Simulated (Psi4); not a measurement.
**Single-point calculation of C3H7B (charge +1) (part 1 of 2)**

C3H7B, charge +1, multiplicity 2, computed with PBE/6-311++G(3df,3pd), UKS (Psi4 1.11).

The geometry is that of the parent species in another charge or spin state. The geometry comes from this level: PBE0-D4/def2-TZVP.

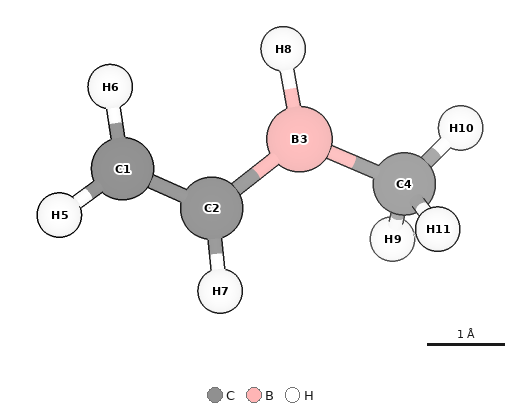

The input geometry (ball-and-stick view, seen at a tilt; atoms are numbered from 1 in the order of the input).

**Results in brief**

- outcome: converged
- total energy: −142.802594 hartree
- basis functions: 282
- ⟨S²⟩: 0.754
- hardware: 1 thread of Intel Xeon (Granite Rapids), 64 GiB of memory available, shared host
- wall time: 5.8 min
- peak memory: 1.3 GiB

**Input file (input.dat)**
```
memory 1600 mb

molecule system {
  1 2
  C     -1.811200     0.396800     0.970100
  C     -0.942800    -0.124700     0.097600
  B      0.556800     0.239600     0.148600
  C      1.587000    -0.368900    -0.853000
  H     -2.871700     0.158400     0.964800
  H     -1.475800     1.092700     1.734300
  H     -1.331100    -0.818800    -0.648500
  H      0.894500     1.017600     1.001800
  H      1.279900    -0.144300    -1.882900
  H      2.618100    -0.040700    -0.722200
  H      1.561700    -1.464800    -0.790200
  units angstrom
  symmetry c1
}

set {
  basis 6-311++G(3df,3pd)
  reference uks
  puream true
  scf_type df
  dft_radial_points 99
  dft_spherical_points 590
  maxiter 100
}

energy('pbe')
```

Launched with:
```bash
psi4 -i input.dat -o output.dat -n 1
```

**Output**
```
Psi4 1.11 release

   => Loading Basis Set <=

    Name: 6-311++G(3DF,3PD)
    Role: ORBITAL
    Keyword: BASIS

         ---------------------------------------------------------
                                   SCF
                              UKS Reference
                        1 Threads,   1525 MiB Core
         ---------------------------------------------------------

  ==> Geometry <==

    Molecular point group: c1
    Full point group: C1

    Geometry (in Angstrom), charge = 1, multiplicity = 2:

       Center              X                  Y                   Z               Mass
    ------------   -----------------  -----------------  -----------------  -----------------
         C           -1.678151733834     0.373221214853     0.898577474673    12.000000000000
         C           -0.809751733834    -0.148278785147     0.026077474673    12.000000000000
         B            0.689848266166     0.216021214853     0.077077474673    11.009305360000
         C            1.720048266166    -0.392478785147    -0.924522525327    12.000000000000
         H           -2.738651733834     0.134821214853     0.893277474673     1.007825032230
         H           -1.342751733834     1.069121214853     1.662777474673     1.007825032230
         H           -1.198051733834    -0.842378785147    -0.720022525327     1.007825032230
         H            1.027548266166     0.994021214853     0.930277474673     1.007825032230
         H            1.412948266166    -0.167878785147    -1.954422525327     1.007825032230
         H            2.751148266166    -0.064278785147    -0.793722525327     1.007825032230
         H            1.694748266166    -1.488378785147    -0.861722525327     1.007825032230

  Running in c1 symmetry.

  Rotational constants: A =      1.13719  B =      0.12655  C =      0.11627 [cm^-1]
  Rotational constants: A =  34092.16703  B =   3793.98662  C =   3485.68016 [MHz]
  Nuclear repulsion =   98.722250610762131

  Charge       = 1
  Multiplicity = 2
  Electrons    = 29
  Nalpha       = 15
  Nbeta        = 14

  ==> Algorithm <==

  SCF Algorithm Type is DF.
  DIIS enabled.
  MOM disabled.
  Fractional occupation disabled.
  Guess Type is SAD.
  Energy threshold   = 1.00e-06
  Density threshold  = 1.00e-06
  Integral threshold = 1.00e-12

  ==> Primary Basis <==

  Basis Set: 6-311++G(3DF,3PD)
    Blend: 6-311++G(3DF,3PD)
    Number of shells: 108
    Number of basis functions: 282
    Number of Cartesian functions: 313
    Spherical Harmonics?: true
    Max angular momentum: 3

  ==> DFT Potential <==

   => LibXC <=

    Version 7.1.2

   => Composite Functional: PBE <=

    PBE GGA Exchange-Correlation Functional

    Deriv               =              1
    GGA                 =           TRUE
    Meta                =          FALSE

    Exchange Hybrid     =          FALSE
    MP2 Hybrid          =          FALSE

   => Exchange Functionals <=

    1.0000     XC_GGA_X_PBE

   => Correlation Functionals <=

    1.0000     XC_GGA_C_PBE

   => LibXC Density Thresholds  <==

    XC_GGA_C_PBE:  1.00E-12
    XC_GGA_X_PBE:  1.00E-15

   => Molecular Quadrature <=

    Radial Scheme          =       TREUTLER
    Pruning Scheme         =           NONE
    Nuclear Scheme         =       TREUTLER

    Blocking Scheme        =         OCTREE
    BS radius alpha        =              1
    Pruning alpha          =              1
    Radial Points          =             99
    Spherical Points       =            590
    Total Points           =         611002
    Total Blocks           =           4284
    Max Points             =            256
    Max Functions          =            266
    Weights Tolerance      =       1.00E-15

   => Loading Basis Set <=

    Name: (6-311++G(3DF,3PD) AUX)
    Role: JKFIT
    Keyword: DF_BASIS_SCF

  ==> Integral Setup <==

  DFHelper Memory: AOs need 0.432 GiB; user supplied 0.432 GiB.
  SCF_SUBTYPE=INCORE selected. In-core MEM_DF algorithm will be used.
  Using in-core AOs.

  ==> MemDFJK: Density-Fitted J/K Matrices <==

    J tasked:                   Yes
    K tasked:                    No
    wK tasked:                   No
    Memory [MiB]:               442
    Algorithm:                 Core
    Schwarz Cutoff:           1E-12
    Mask sparsity (%):       5.9177
    Fitting Condition:        1E-10

   => Auxiliary Basis Set <=

  Basis Set: (6-311++G(3DF,3PD) AUX)
    Blend: AUG-CC-PVTZ-JKFIT
    Number of shells: 218
    Number of basis functions: 738
    Number of Cartesian functions: 909
    Spherical Harmonics?: true
    Max angular momentum: 4

  Cached 16.7% of DFT collocation blocks in 0.613 [GiB].

  Minimum eigenvalue in the overlap matrix is 2.1981521509E-05.
  Reciprocal condition number of the overlap matrix is 1.6784887753E-06.
    Using symmetric orthogonalization.

  ==> Pre-Iterations <==

  SCF Guess: Superposition of Atomic Densities via on-the-fly atomic UHF (no occupation information).

   -------------------------
    Irrep   Nso     Nmo
   -------------------------
     A        282     282
   -------------------------
    Total     282     282
   -------------------------

  ==> Iterations <==

                           Total Energy        Delta E     RMS |[F,P]|

   @DF-UKS iter SAD:  -142.24105076975383   -1.42241e+02   0.00000e+00
   @DF-UKS iter   1:  -142.26605167810590   -2.50009e-02   3.65766e-03 ADIIS/DIIS
   @DF-UKS iter   2:  -141.58716238397432    6.78889e-01   4.67385e-03 ADIIS/DIIS
   @DF-UKS iter   3:  -142.64429154150406   -1.05713e+00   1.65996e-03 ADIIS/DIIS
   @DF-UKS iter   4:  -142.68835766240156   -4.40661e-02   1.34432e-03 ADIIS/DIIS
   @DF-UKS iter   5:  -142.76168331907198   -7.33257e-02   7.27782e-04 ADIIS/DIIS
   @DF-UKS iter   6:  -142.75157357170417    1.01097e-02   7.81438e-04 ADIIS/DIIS
   @DF-UKS iter   7:  -142.77652445592000   -2.49509e-02   5.46379e-04 ADIIS/DIIS
   @DF-UKS iter   8:  -142.75961570158188    1.69088e-02   7.06135e-04 ADIIS/DIIS
   @DF-UKS iter   9:  -142.78178417769300   -2.21685e-02   4.63641e-04 ADIIS/DIIS
[... 30 lines of further cycles ...]
   @DF-UKS iter  40:  -142.77484450871188    1.19203e-03   5.80637e-04 ADIIS/DIIS
   @DF-UKS iter  41:  -142.77427526219384    5.69247e-04   5.86351e-04 ADIIS/DIIS
   @DF-UKS iter  42:  -142.80197138275855   -2.76961e-02   8.84417e-05 DIIS
   @DF-UKS iter  43:  -142.80115810092158    8.13282e-04   1.37569e-04 ADIIS/DIIS
   @DF-UKS iter  44:  -142.80228356830904   -1.12547e-03   6.24394e-05 DIIS
   @DF-UKS iter  45:  -142.80248733104514   -2.03763e-04   3.67083e-05 DIIS
   @DF-UKS iter  46:  -142.80259343010576   -1.06099e-04   3.69614e-06 DIIS
   @DF-UKS iter  47:  -142.80259352180684   -9.17011e-08   3.20228e-06 DIIS
   @DF-UKS iter  48:  -142.80259407766033   -5.55853e-07   1.64739e-06 DIIS
   @DF-UKS iter  49:  -142.80259427920396   -2.01544e-07   3.87739e-07 DIIS
  Energy and wave function converged.

  ==> Post-Iterations <==

   Electrons on quadrature grid:
      Nalpha   =   14.9999992596 ; deviation = -7.404e-07
      Nbeta    =   13.9999993973 ; deviation = -6.027e-07
      Ntotal   =   28.9999986569 ; deviation = -1.343e-06

   @Spin Contamination Metric:   3.655800024E-03
   @S^2 Expected:                7.500000000E-01
   @S^2 Observed:                7.536558000E-01
   @S   Expected:                5.000000000E-01
   @S   Observed:                5.000000000E-01

    Orbital Energies [Eh]
    ---------------------

    Alpha Occupied:

       1A    -10.154464     2A    -10.138938     3A    -10.069566
       4A     -6.743635     5A     -0.958902     6A     -0.846206
       7A     -0.762860     8A     -0.687681     9A     -0.630792
      10A     -0.603333    11A     -0.565401    12A     -0.555615
      13A     -0.523445    14A     -0.512232    15A     -0.509962

    Alpha Virtual:

      16A     -0.336555    17A     -0.229609    18A     -0.160879
      19A     -0.148136    20A     -0.144790    21A     -0.114813
      22A     -0.113422    23A     -0.101290    24A     -0.092043
      25A     -0.076931    26A     -0.071581    27A     -0.064693
      28A     -0.063110    29A     -0.054227    30A     -0.042479
      31A     -0.037078    32A     -0.036752    33A     -0.020844
      34A     -0.014058    35A     -0.006408    36A     -0.003084
      37A      0.007889    38A      0.014650    39A      0.015210
      40A      0.018457    41A      0.020393    42A      0.029156
      43A      0.047046    44A      0.047376    45A      0.050792
      46A      0.060870    47A      0.066462    48A      0.076491
      49A      0.083277    50A      0.120018    51A      0.131567
      52A      0.152277    53A      0.153897    54A      0.161955
      55A      0.165638    56A      0.188550    57A      0.189631
      58A      0.196905    59A      0.206266    60A      0.214740
      61A      0.229636    62A      0.234198    63A      0.249555
      64A      0.256092    65A      0.274875    66A      0.288281
      67A      0.296908    68A      0.303107    69A      0.306174
      70A      0.329918    71A      0.340335    72A      0.341927
      73A      0.347982    74A      0.359895    75A      0.363070
      76A      0.370625    77A      0.385994    78A      0.395199
      79A      0.406857    80A      0.410219    81A      0.425153
      82A      0.430132    83A      0.458599    84A      0.474953
      85A      0.491576    86A      0.518793    87A      0.526941
      88A      0.534698    89A      0.552134    90A      0.573996
      91A      0.576043    92A      0.588208    93A      0.610952
      94A      0.613068    95A      0.637918    96A      0.646917
      97A      0.663134    98A      0.679035    99A      0.681732
     100A      0.686802   101A      0.722916   102A      0.730445
     103A      0.736670   104A      0.762894   105A      0.781052
     106A      0.799963   107A      0.823541   108A      0.838392
     109A      0.860670   110A      0.890679   111A      0.920204
     112A      0.985067   113A      0.989430   114A      1.052293
     115A      1.057820   116A      1.112906   117A      1.145659
     118A      1.178220   119A      1.179879   120A      1.217809
     121A      1.236462   122A      1.284931   123A      1.307631
     124A      1.322946   125A      1.378890   126A      1.420992
     127A      1.469104   128A      1.500589   129A      1.501384
     130A      1.536153   131A      1.551573   132A      1.570299
     133A      1.591764   134A      1.618137   135A      1.660952
     136A      1.665412   137A      1.696394   138A      1.704242
     139A      1.742995   140A      1.754600   141A      1.774478
     142A      1.819187   143A      1.893278   144A      1.902773
     145A      1.905226   146A      1.947175   147A      1.972200
     148A      2.019676   149A      2.072715   150A      2.093804
     151A      2.113316   152A      2.153844   153A      2.163637
     154A      2.195882   155A      2.221837   156A      2.255397
```
